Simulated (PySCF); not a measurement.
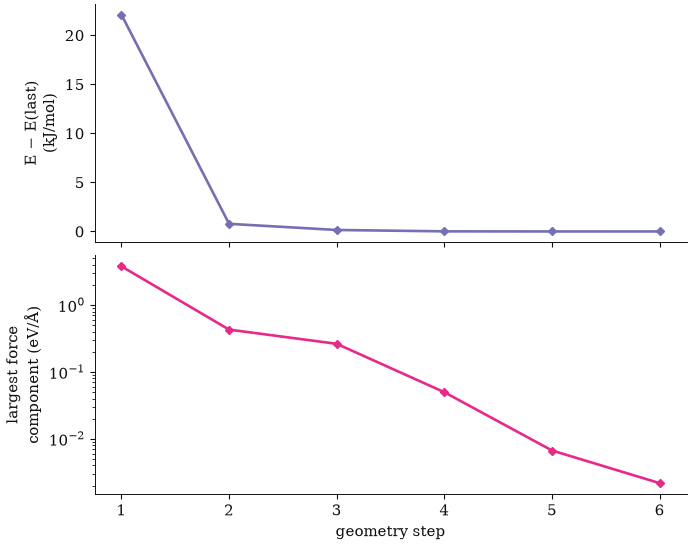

History of a geometry optimisation. The start has point group C3v, which is kept. A held symmetry can leave a saddle point.

TeOH4 molecule; RKS-based PBE0, Te def2-TZVP with ECP28, O def2-TZVP, H def2-TZVP; non-relativistic Hamiltonian with scalar-relativistic core potentials; density fitting (PySCF 2.14.0).

### How did it end, and what did it gain?

The optimisation met its thresholds at geometry 6, counting the start as the first. The energy fell by about 22 kJ/mol from the first step to the last. The largest force component goes from about 3.8 eV/Å at the start to 2.2 × 10⁻³ eV/Å at the end.

Timing: the PySCF run behind this (6 atoms in its input) took 6.9 s (wall time) on 4 threads (processor not recorded).
